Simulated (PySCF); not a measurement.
**C₂H₇F₂NSi: core binding energies at several levels of theory**

Aim: compute the core binding energies of C₂H₇F₂NSi (`N[SiH](CF)CF`) at several levels, and see how far they spread and what each costs.

Programs: PySCF 2.14.0, with density-fitted response routines of our own. Each step states its level of theory. These are calculated values for one molecule in the gas phase, unless marked as measured. Atoms count from 0, in the outputs and in this text.

### 1 Starting geometry

13 atoms, charge 0, multiplicity 1; geometry from: GFN2-xTB. The atoms were then displaced at random by about 0.01 Å, so the start is not that level's minimum.

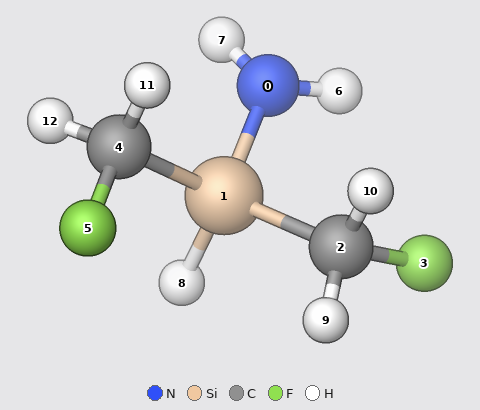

As it starts; nitrogen blue, silicon light orange, carbon grey, fluorine green, hydrogen white, atoms numbered.

### 2 Geometry optimisation at PBE0-D3(BJ)/def2-SVP

The job: settings as JSON, then the geometry in Å.

```
{"job": {"xc": "PBE0", "basis": "def2-SVP", "d3": "d3bj", "grid": 1, "shake": 0.01, "kind": "geom"}, "charge": 0, "multiplicity": 1}
N      1.768470     0.036490     0.426950
Si     0.071660    -0.266690     0.659020
C     -0.795770     1.446530     0.536820
F     -0.193910     2.307790     1.481290
C     -0.470460    -1.353500    -0.831280
F     -1.842030    -1.520280    -0.800610
H      2.163550     0.834570     0.925520
H      2.429780    -0.684620     0.345670
H     -0.349390    -0.913250     1.925780
H     -1.847430     1.403600     0.770010
H     -0.644080     1.931390    -0.414370
H     -0.225460    -0.902290    -1.783680
H     -0.059110    -2.336630    -0.794540
```

Launch:

```
$ OMP_NUM_THREADS=1 python probes_run.py task.json out
```

This one command runs all jobs of the session in turn.

Log:

```text
step   0  E = -623.54263406  max force = 0.028853
step   1  E = -623.54708644  max force = 0.010359
step   2  E = -623.54819565  max force = 0.002860
step   3  E = -623.54845552  max force = 0.001921
step   4  E = -623.54861925  max force = 0.001509
step   5  E = -623.54866663  max force = 0.001317
step   6  E = -623.54869800  max force = 0.000932
step   7  E = -623.54872401  max force = 0.001344
step   8  E = -623.54874437  max force = 0.001811
step   9  E = -623.54875813  max force = 0.001733
step  10  E = -623.54877371  max force = 0.000585
step  11  E = -623.54877857  max force = 0.000773
step  12  E = -623.54878053  max force = 0.000908
step  13  E = -623.54878532  max force = 0.000729
step  14  E = -623.54878996  max force = 0.000143
optimisation converged
```

It took 2.1 min on 1 thread of Arm Neoverse N1, shared host; peak memory 0.52 GiB.

The steps of the relaxation:

| step | energy from step 0 (eV) | largest force component (eV/Å) |
| --- | --- | --- |
| 0 | 0.0000 | 1.4837 |
| 1 | -0.1212 | 0.5327 |
| 2 | -0.1513 | 0.1471 |
| 3 | -0.1584 | 0.0988 |
| 4 | -0.1629 | 0.0776 |
| 5 | -0.1642 | 0.0677 |
| 6 | -0.1650 | 0.0479 |
| 7 | -0.1657 | 0.0691 |
| 8 | -0.1663 | 0.0931 |
| 9 | -0.1666 | 0.0891 |
| 10 | -0.1671 | 0.0301 |
| 11 | -0.1672 | 0.0397 |
| 12 | -0.1673 | 0.0467 |
| 13 | -0.1674 | 0.0375 |
| 14 | -0.1675 | 0.0074 |

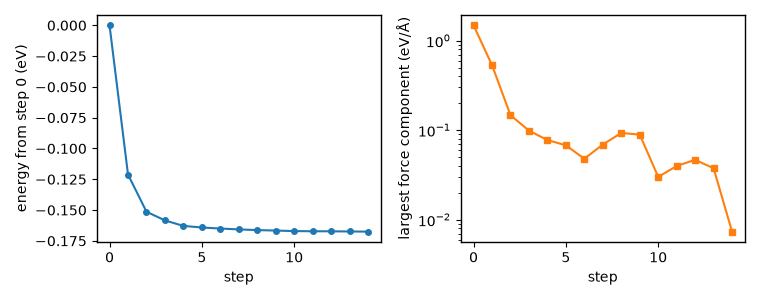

Energy and force, step by step.

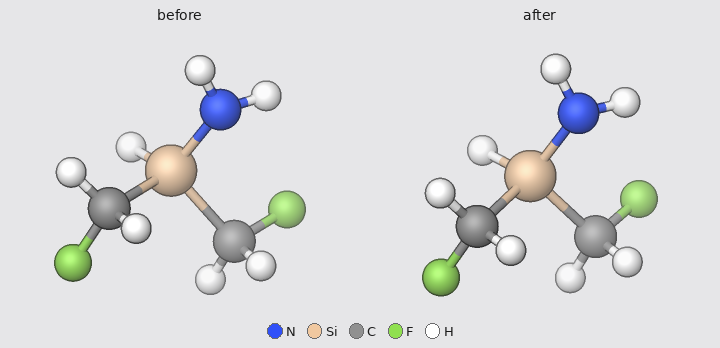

Before and after, at one scale.

Close pairs (by a distance rule), those that changed most:

| bond | before (Å) | after (Å) | change (Å) |
| --- | --- | --- | --- |
| C4–H12 | 1.066 | 1.105 | +0.039 |
| N0–H7 | 0.982 | 1.014 | +0.033 |
| Si1–C2 | 1.924 | 1.894 | -0.030 |
| C2–H10 | 1.078 | 1.105 | +0.027 |
| Si1–C4 | 1.923 | 1.897 | -0.026 |
| C2–F3 | 1.413 | 1.387 | -0.026 |
| C2–H9 | 1.078 | 1.104 | +0.026 |
| C4–H11 | 1.082 | 1.105 | +0.023 |

The next job starts from the end point, and lists it.

| at the end point | value |
| --- | --- |
| point group (found at 0.08 Å tolerance) | C1 |
| rotational constants (GHz, main isotopes) | 3.938, 1.717, 1.287 |
| dipole moment (D) | 2.15 |

### 3 Core holes by ΔSCF: SCAN, X2C

The job: settings as JSON, then the geometry in Å.

```
{"job": {"kind": "xps"}, "charge": 0, "multiplicity": 1}
N      1.795409    -0.054088     0.388697
Si     0.095143    -0.328459     0.572061
C     -0.682488     1.391569     0.727357
F     -0.089582     2.060189     1.788192
C     -0.599066    -1.167583    -0.980805
F     -1.965143    -1.333313    -0.822780
H      2.155343     0.775039     0.852969
H      2.451587    -0.819901     0.498425
H     -0.305886    -1.152349     1.757046
H     -1.771672     1.333965     0.895393
H     -0.521372     1.979583    -0.194442
H     -0.410412    -0.548147    -1.876390
H     -0.135320    -2.152808    -1.169214
```

Level: delta-SCF UKS SCAN, pcX-2 on the ionised atom, pcseg-1 elsewhere, spin-free X2C.

Log:

```text
ground state, core basis on atom 0 (N), 154 functions
  cycle   1  E = -624.88978112  |g| = 6.97e-01
  cycle   2  E = -624.74812911  |g| = 1.12e+00
  cycle   3  E = -624.97834493  |g| = 1.03e-01
  cycle   4  E = -624.98055801  |g| = 4.07e-02
  cycle   5  E = -624.98096759  |g| = 7.67e-03
  cycle   6  E = -624.98097293  |g| = 4.86e-03
  cycle   7  E = -624.98097748  |g| = 1.48e-03
  cycle   8  E = -624.98097628  |g| = 2.17e-04
  E(ground) = -625.01235052 Eh
hole in N 1s of atom 0
  cycle   1  E = -609.40387882  |g| = 1.86e+00
  cycle   2  E = -608.86222617  |g| = 2.00e+00
  cycle   3  E = -610.05185633  |g| = 3.79e-01
  cycle   4  E = -610.08324127  |g| = 2.24e-01
  cycle   5  E = -610.09992600  |g| = 5.54e-02
  cycle   6  E = -610.10077968  |g| = 1.96e-02
  cycle   7  E = -610.10096517  |g| = 4.10e-03
  cycle   8  E = -610.10097451  |g| = 1.50e-03
  cycle   9  E = -610.10097504  |g| = 9.10e-04
  cycle  10  E = -610.10097554  |g| = 4.06e-04
  E(ion) = -610.13145262 Eh   <S^2> = 0.7644   hole on atom = 1.000   binding energy = 404.930 eV
ground state, core basis on atom 1 (Si), 165 functions
  cycle   1  E = -625.06620233  |g| = 2.88e-01
  cycle   2  E = -625.06624795  |g| = 4.09e-02
  cycle   3  E = -625.06617638  |g| = 3.75e-02
  cycle   4  E = -625.06639279  |g| = 1.25e-02
  cycle   5  E = -625.06642072  |g| = 1.32e-03
  cycle   6  E = -625.06642115  |g| = 2.11e-04
  E(ground) = -625.05835709 Eh
hole in Si 1s of atom 1
  cycle   1  E = -556.13525385  |g| = 4.35e+00
  cycle   2  E = -556.17344033  |g| = 2.19e+00
  cycle   3  E = -556.77349651  |g| = 8.98e-01
  cycle   4  E = -557.14240583  |g| = 3.66e-01
  cycle   5  E = -557.18267507  |g| = 1.45e-01
  cycle   6  E = -557.19105762  |g| = 2.80e-02
  cycle   7  E = -557.19128765  |g| = 1.58e-02
  cycle   8  E = -557.19140091  |g| = 4.66e-03
  cycle   9  E = -557.19140778  |g| = 2.18e-03
  cycle  10  E = -557.19141059  |g| = 2.50e-04
  E(ion) = -557.19177771 Eh   <S^2> = 0.7522   hole on atom = 1.000   binding energy = 1846.744 eV
hole in Si 2p of atom 1
  cycle   1  E = -620.79455061  |g| = 1.24e+00
  cycle   2  E = -620.61210149  |g| = 1.18e+00
  cycle   3  E = -621.05688975  |g| = 3.63e-01
  cycle   4  E = -621.11104035  |g| = 1.31e-01
  cycle   5  E = -621.11588681  |g| = 4.87e-02
  cycle   6  E = -621.11696108  |g| = 1.13e-02
  cycle   7  E = -621.11701460  |g| = 4.68e-03
  cycle   8  E = -621.11702512  |g| = 1.84e-03
  cycle   9  E = -621.11702538  |g| = 3.51e-04
  E(ion) = -621.12075997 Eh   <S^2> = 0.7519   hole on atom = 1.003   binding energy = 107.147 eV
  2p3/2 = 106.925 eV   2p1/2 = 107.549 eV
ground state, core basis on atom 2 (C), 154 functions
  cycle   1  E = -624.97012852  |g| = 6.27e-02
  cycle   2  E = -624.97012026  |g| = 3.11e-02
  cycle   3  E = -624.97024537  |g| = 2.33e-02
  cycle   4  E = -624.97034815  |g| = 6.03e-03
  cycle   5  E = -624.97035287  |g| = 9.38e-04
  cycle   6  E = -624.97035386  |g| = 2.40e-04
  E(ground) = -625.00299116 Eh
hole in C 1s of atom 2
  cycle   1  E = -613.66166730  |g| = 1.50e+00
  cycle   2  E = -610.85757553  |g| = 2.50e+00
  cycle   3  E = -613.81282607  |g| = 9.83e-01
  cycle   4  E = -614.14808785  |g| = 4.30e-01
  cycle   5  E = -614.21093966  |g| = 1.66e-01
  cycle   6  E = -614.21767796  |g| = 7.47e-02
  cycle   7  E = -614.21999276  |g| = 1.40e-02
  cycle   8  E = -614.22007951  |g| = 6.60e-03
  cycle   9  E = -614.22010421  |g| = 2.03e-03
  cycle  10  E = -614.22010779  |g| = 1.05e-03
  cycle  11  E = -614.22011020  |g| = 5.26e-04
  cycle  12  E = -614.22010952  |g| = 3.40e-04
  E(ion) = -614.25342205 Eh   <S^2> = 0.7719   hole on atom = 1.000   binding energy = 292.511 eV
ground state, core basis on atom 3 (F), 154 functions
  cycle   1  E = -625.01231296  |g| = 1.16e-01
  cycle   2  E = -625.01210641  |g| = 4.88e-02
  cycle   3  E = -625.01196311  |g| = 5.93e-02
  cycle   4  E = -625.01243589  |g| = 3.99e-03
  cycle   5  E = -625.01244020  |g| = 2.92e-04
  E(ground) = -625.04763733 Eh
hole in F 1s of atom 3
  cycle   1  E = -598.67145881  |g| = 2.58e+00
  cycle   2  E = -597.26655896  |g| = 2.54e+00
  cycle   3  E = -598.96501108  |g| = 1.04e+00
  cycle   4  E = -599.53218593  |g| = 2.98e-01
  cycle   5  E = -599.55609039  |g| = 1.12e-01
  cycle   6  E = -599.55970839  |g| = 5.70e-02
  cycle   7  E = -599.56123149  |g| = 5.82e-03
  cycle   8  E = -599.56124527  |g| = 3.06e-03
  cycle   9  E = -599.56125183  |g| = 5.11e-04
  cycle  10  E = -599.56125215  |g| = 2.57e-04
  E(ion) = -599.60221803 Eh   <S^2> = 0.7573   hole on atom = 1.000   binding energy = 692.405 eV
```

Wall time 52 s (1 thread of Arm Neoverse N1, shared host); peak memory 0.55 GiB.

Binding energies by hole, beside the orbital energy of the ground state; the difference holds orbital relaxation and, for a density functional, its self-interaction error:

| hole | stands for | environment | ΔSCF (eV; 2p as the shell's mean) | −ε (eV) | ⟨S²⟩ |
| --- | --- | --- | --- | --- | --- |
| N1s on N0 | N0 | nitrogen bonded to Si, 2 H | 404.93 | 385.7 | 0.764 |
| Si1s on Si1 | Si1 | silicon bonded to 2 C, N, H | 1846.74 | 1793.5 | 0.752 |
| Si2p on Si1 | Si1 | silicon bonded to 2 C, N, H | 107.13 | 96.3 | 0.752 |
| C1s on C2 | C2, C4 | sp3 CH2 bonded to F and Si | 292.51 | 275.4 | 0.772 |
| F1s on F3 | F3, F5 | fluorine on an sp3 carbon | 692.41 | 666.4 | 0.757 |

Each hole run stands for the others of its class of like atoms.

With the spin-orbit splitting: Si1 2p3/2 106.93, 2p1/2 107.55 eV. The table gives each 2p level as the mean over the whole 2p shell (two parts 2p3/2, one part 2p1/2), which differs a little from the single hole in the log.

### 4 Core-electron binding energies: B3LYP, X2C

Same as in step 3 but for these lines:

```diff
@@ -1,2 +1,2 @@
-{"job": {"kind": "xps"}, "charge": 0, "multiplicity": 1}
+{"job": {"kind": "xps", "xc": "B3LYP"}, "charge": 0, "multiplicity": 1}
 N      1.795409    -0.054088     0.388697
```

With the program's defaults for keys left out, this is: delta-SCF UKS B3LYP, pcX-2 on the ionised atom, pcseg-1 elsewhere, spin-free X2C.

Log:

```text
ground state, core basis on atom 0 (N), 154 functions
  cycle   1  E = -625.03286315  |g| = 6.82e-01
  cycle   2  E = -624.93035600  |g| = 1.03e+00
  cycle   3  E = -625.11760686  |g| = 6.67e-02
  cycle   4  E = -625.11847702  |g| = 2.91e-02
  cycle   5  E = -625.11868134  |g| = 5.23e-03
  cycle   6  E = -625.11868715  |g| = 1.93e-03
  cycle   7  E = -625.11868761  |g| = 3.80e-04
  E(ground) = -625.11881842 Eh
hole in N 1s of atom 0
  cycle   1  E = -609.55206458  |g| = 1.87e+00
  cycle   2  E = -609.14443096  |g| = 1.94e+00
  cycle   3  E = -610.21386698  |g| = 2.85e-01
  cycle   4  E = -610.23703366  |g| = 1.03e-01
  cycle   5  E = -610.24059389  |g| = 3.07e-02
  cycle   6  E = -610.24087662  |g| = 7.99e-03
  cycle   7  E = -610.24090486  |g| = 2.08e-03
  cycle   8  E = -610.24090789  |g| = 5.69e-04
  cycle   9  E = -610.24090723  |g| = 3.32e-04
  E(ion) = -610.24081662 Eh   <S^2> = 0.7583   hole on atom = 1.000   binding energy = 404.851 eV
ground state, core basis on atom 1 (Si), 165 functions
  cycle   1  E = -625.17765654  |g| = 1.65e-01
  cycle   2  E = -625.17777431  |g| = 3.92e-02
  cycle   3  E = -625.17783860  |g| = 2.36e-02
  cycle   4  E = -625.17791509  |g| = 7.40e-03
  cycle   5  E = -625.17792472  |g| = 8.37e-04
  cycle   6  E = -625.17792660  |g| = 9.93e-05
  E(ground) = -625.17821310 Eh
hole in Si 1s of atom 1
  cycle   1  E = -556.28533300  |g| = 4.39e+00
  cycle   2  E = -556.55908036  |g| = 2.05e+00
  cycle   3  E = -557.12226893  |g| = 7.01e-01
  cycle   4  E = -557.32479263  |g| = 2.92e-01
  cycle   5  E = -557.35507908  |g| = 9.59e-02
  cycle   6  E = -557.35891166  |g| = 1.40e-02
  cycle   7  E = -557.35898983  |g| = 5.89e-03
  cycle   8  E = -557.35900695  |g| = 9.37e-04
  cycle   9  E = -557.35900756  |g| = 4.62e-04
  E(ion) = -557.35927800 Eh   <S^2> = 0.7517   hole on atom = 1.000   binding energy = 1845.447 eV
hole in Si 2p of atom 1
  cycle   1  E = -620.91429884  |g| = 1.23e+00
  cycle   2  E = -620.87646321  |g| = 1.05e+00
  cycle   3  E = -621.21134406  |g| = 2.50e-01
  cycle   4  E = -621.23639823  |g| = 9.64e-02
  cycle   5  E = -621.23925168  |g| = 3.19e-02
  cycle   6  E = -621.23971915  |g| = 6.01e-03
  cycle   7  E = -621.23973752  |g| = 8.76e-04
  cycle   8  E = -621.23973721  |g| = 5.63e-04
  cycle   9  E = -621.23973690  |g| = 1.75e-04
  E(ion) = -621.23999988 Eh   <S^2> = 0.7520   hole on atom = 1.002   binding energy = 107.164 eV
  2p3/2 = 106.944 eV   2p1/2 = 107.563 eV
ground state, core basis on atom 2 (C), 154 functions
  cycle   1  E = -625.10811210  |g| = 4.75e-02
  cycle   2  E = -625.10804333  |g| = 3.36e-02
  cycle   3  E = -625.10820271  |g| = 1.91e-02
  cycle   4  E = -625.10826694  |g| = 3.15e-03
  cycle   5  E = -625.10826809  |g| = 4.36e-04
  E(ground) = -625.10836380 Eh
hole in C 1s of atom 2
  cycle   1  E = -613.80452966  |g| = 1.51e+00
  cycle   2  E = -611.12596701  |g| = 2.48e+00
  cycle   3  E = -614.00733611  |g| = 9.16e-01
  cycle   4  E = -614.30280148  |g| = 3.66e-01
  cycle   5  E = -614.35145201  |g| = 1.26e-01
  cycle   6  E = -614.35581901  |g| = 5.38e-02
  cycle   7  E = -614.35692306  |g| = 9.53e-03
  cycle   8  E = -614.35696369  |g| = 3.34e-03
  cycle   9  E = -614.35697140  |g| = 9.59e-04
  cycle  10  E = -614.35697216  |g| = 4.53e-04
  E(ion) = -614.35718813 Eh   <S^2> = 0.7611   hole on atom = 1.000   binding energy = 292.554 eV
ground state, core basis on atom 3 (F), 154 functions
  cycle   1  E = -625.15655813  |g| = 8.20e-02
  cycle   2  E = -625.15637728  |g| = 4.64e-02
  cycle   3  E = -625.15646790  |g| = 3.95e-02
  cycle   4  E = -625.15668754  |g| = 1.11e-03
  cycle   5  E = -625.15668860  |g| = 4.13e-04
  E(ground) = -625.15677990 Eh
hole in F 1s of atom 3
  cycle   1  E = -598.82532766  |g| = 2.60e+00
  cycle   2  E = -597.82330050  |g| = 2.48e+00
  cycle   3  E = -599.36105906  |g| = 8.30e-01
  cycle   4  E = -599.68989129  |g| = 2.92e-01
  cycle   5  E = -599.72017639  |g| = 8.26e-02
  cycle   6  E = -599.72215132  |g| = 4.31e-02
  cycle   7  E = -599.72292692  |g| = 4.61e-03
  cycle   8  E = -599.72293742  |g| = 2.02e-03
  cycle   9  E = -599.72293969  |g| = 4.05e-04
  E(ion) = -599.72311208 Eh   <S^2> = 0.7549   hole on atom = 1.000   binding energy = 692.085 eV
```

Run time: 64 s. Hardware: 1 thread of Arm Neoverse N1, shared host; peak memory 0.64 GiB.

The holes in one table. −ε is the ground-state orbital energy:

| hole | stands for | environment | ΔSCF (eV; 2p as the shell's mean) | −ε (eV) | ⟨S²⟩ |
| --- | --- | --- | --- | --- | --- |
| N1s on N0 | N0 | nitrogen bonded to Si, 2 H | 404.85 | 389.5 | 0.758 |
| Si1s on Si1 | Si1 | silicon bonded to 2 C, N, H | 1845.45 | 1803.0 | 0.752 |
| Si2p on Si1 | Si1 | silicon bonded to 2 C, N, H | 107.15 | 98.9 | 0.752 |
| C1s on C2 | C2, C4 | sp3 CH2 bonded to F and Si | 292.55 | 278.7 | 0.761 |
| F1s on F3 | F3, F5 | fluorine on an sp3 carbon | 692.09 | 671.8 | 0.755 |

Each hole run stands for the others of its class of like atoms.

With the spin-orbit splitting: Si1 2p3/2 106.94, 2p1/2 107.56 eV. The table gives each 2p level as the mean over the whole 2p shell (two parts 2p3/2, one part 2p1/2), which differs a little from the single hole in the log.

### 5 Core holes by ΔSCF: PBE0, X2C

Same as in step 4 but for these lines:

```diff
@@ -1,2 +1,2 @@
-{"job": {"kind": "xps", "xc": "B3LYP"}, "charge": 0, "multiplicity": 1}
+{"job": {"kind": "xps", "xc": "PBE0"}, "charge": 0, "multiplicity": 1}
 N      1.795409    -0.054088     0.388697
```

Level: delta-SCF UKS PBE0, pcX-2 on the ionised atom, pcseg-1 elsewhere, spin-free X2C.

Log:

```text
ground state, core basis on atom 0 (N), 154 functions
  cycle   1  E = -624.54306708  |g| = 6.21e-01
  cycle   2  E = -624.48194522  |g| = 8.66e-01
  cycle   3  E = -624.61396638  |g| = 5.32e-02
  cycle   4  E = -624.61451033  |g| = 2.06e-02
  cycle   5  E = -624.61461026  |g| = 5.17e-03
  cycle   6  E = -624.61461512  |g| = 1.69e-03
  cycle   7  E = -624.61461539  |g| = 3.25e-04
  E(ground) = -624.61471646 Eh
hole in N 1s of atom 0
  cycle   1  E = -609.06347453  |g| = 1.87e+00
  cycle   2  E = -608.78418438  |g| = 1.82e+00
  cycle   3  E = -609.73119291  |g| = 2.64e-01
  cycle   4  E = -609.75197950  |g| = 8.45e-02
  cycle   5  E = -609.75440909  |g| = 2.59e-02
  cycle   6  E = -609.75462019  |g| = 6.49e-03
  cycle   7  E = -609.75463815  |g| = 2.01e-03
  cycle   8  E = -609.75464160  |g| = 5.98e-04
  cycle   9  E = -609.75464198  |g| = 2.85e-04
  E(ion) = -609.75456034 Eh   <S^2> = 0.7602   hole on atom = 1.000   binding energy = 404.365 eV
ground state, core basis on atom 1 (Si), 165 functions
  cycle   1  E = -624.67305971  |g| = 2.09e-01
  cycle   2  E = -624.67311763  |g| = 3.38e-02
  cycle   3  E = -624.67309528  |g| = 3.08e-02
  cycle   4  E = -624.67326613  |g| = 6.63e-03
  cycle   5  E = -624.67327457  |g| = 5.39e-04
  cycle   6  E = -624.67327537  |g| = 9.88e-05
  E(ground) = -624.67349364 Eh
hole in Si 1s of atom 1
  cycle   1  E = -555.81293149  |g| = 4.39e+00
  cycle   2  E = -556.21114725  |g| = 1.92e+00
  cycle   3  E = -556.70520689  |g| = 6.15e-01
  cycle   4  E = -556.86169510  |g| = 2.45e-01
  cycle   5  E = -556.88372315  |g| = 7.57e-02
  cycle   6  E = -556.88609868  |g| = 1.02e-02
  cycle   7  E = -556.88614016  |g| = 4.22e-03
  cycle   8  E = -556.88614883  |g| = 7.05e-04
  cycle   9  E = -556.88614980  |g| = 3.73e-04
  E(ion) = -556.88636583 Eh   <S^2> = 0.7518   hole on atom = 1.000   binding energy = 1844.582 eV
hole in Si 2p of atom 1
  cycle   1  E = -620.42381875  |g| = 1.23e+00
  cycle   2  E = -620.44129054  |g| = 9.64e-01
  cycle   3  E = -620.72523241  |g| = 2.24e-01
  cycle   4  E = -620.74573750  |g| = 8.17e-02
  cycle   5  E = -620.74781242  |g| = 2.71e-02
  cycle   6  E = -620.74814788  |g| = 4.60e-03
  cycle   7  E = -620.74815768  |g| = 8.82e-04
  cycle   8  E = -620.74815852  |g| = 5.14e-04
  cycle   9  E = -620.74815928  |g| = 1.96e-04
  E(ion) = -620.74836299 Eh   <S^2> = 0.7525   hole on atom = 1.002   binding energy = 106.808 eV
  2p3/2 = 106.588 eV   2p1/2 = 107.205 eV
ground state, core basis on atom 2 (C), 154 functions
  cycle   1  E = -624.60455999  |g| = 6.08e-02
  cycle   2  E = -624.60453454  |g| = 2.64e-02
  cycle   3  E = -624.60457176  |g| = 2.38e-02
  cycle   4  E = -624.60467248  |g| = 2.30e-03
  cycle   5  E = -624.60467492  |g| = 3.19e-04
  E(ground) = -624.60479103 Eh
hole in C 1s of atom 2
  cycle   1  E = -613.32126670  |g| = 1.51e+00
  cycle   2  E = -610.85149137  |g| = 2.37e+00
  cycle   3  E = -613.54638129  |g| = 8.81e-01
  cycle   4  E = -613.82542686  |g| = 3.38e-01
  cycle   5  E = -613.86809071  |g| = 1.20e-01
  cycle   6  E = -613.87236375  |g| = 4.59e-02
  cycle   7  E = -613.87317352  |g| = 8.86e-03
  cycle   8  E = -613.87321187  |g| = 3.03e-03
  cycle   9  E = -613.87321749  |g| = 1.08e-03
  cycle  10  E = -613.87321866  |g| = 5.12e-04
  cycle  11  E = -613.87321882  |g| = 1.60e-04
  E(ion) = -613.87339947 Eh   <S^2> = 0.7651   hole on atom = 1.000   binding energy = 292.016 eV
ground state, core basis on atom 3 (F), 154 functions
  cycle   1  E = -624.65279427  |g| = 1.10e-01
  cycle   2  E = -624.65264652  |g| = 4.47e-02
  cycle   3  E = -624.65263377  |g| = 4.65e-02
  cycle   4  E = -624.65294844  |g| = 1.38e-03
  cycle   5  E = -624.65295024  |g| = 3.93e-04
  E(ground) = -624.65308892 Eh
hole in F 1s of atom 3
  cycle   1  E = -598.33971188  |g| = 2.59e+00
  cycle   2  E = -597.86722800  |g| = 2.27e+00
  cycle   3  E = -599.05694298  |g| = 6.06e-01
  cycle   4  E = -599.20925145  |g| = 2.59e-01
  cycle   5  E = -599.23957448  |g| = 4.74e-02
  cycle   6  E = -599.24032857  |g| = 2.20e-02
  cycle   7  E = -599.24052789  |g| = 4.26e-03
  cycle   8  E = -599.24053666  |g| = 1.43e-03
  cycle   9  E = -599.24053776  |g| = 3.25e-04
  E(ion) = -599.24069915 Eh   <S^2> = 0.7556   hole on atom = 1.000   binding energy = 691.506 eV
```

Run time: 63 s. Hardware: 1 thread of Arm Neoverse N1, shared host; peak memory 0.64 GiB.

The holes in one table. −ε is the ground-state orbital energy:

| hole | stands for | environment | ΔSCF (eV; 2p as the shell's mean) | −ε (eV) | ⟨S²⟩ |
| --- | --- | --- | --- | --- | --- |
| N1s on N0 | N0 | nitrogen bonded to Si, 2 H | 404.37 | 391.3 | 0.760 |
| Si1s on Si1 | Si1 | silicon bonded to 2 C, N, H | 1844.58 | 1806.7 | 0.752 |
| Si2p on Si1 | Si1 | silicon bonded to 2 C, N, H | 106.79 | 99.6 | 0.753 |
| C1s on C2 | C2, C4 | sp3 CH2 bonded to F and Si | 292.02 | 280.1 | 0.765 |
| F1s on F3 | F3, F5 | fluorine on an sp3 carbon | 691.51 | 674.2 | 0.756 |

Each hole run stands for the others of its class of like atoms.

With the spin-orbit splitting: Si1 2p3/2 106.59, 2p1/2 107.20 eV. The table gives each 2p level as the mean over the whole 2p shell (two parts 2p3/2, one part 2p1/2), which differs a little from the single hole in the log.

(Continued in part 2 of 3.)
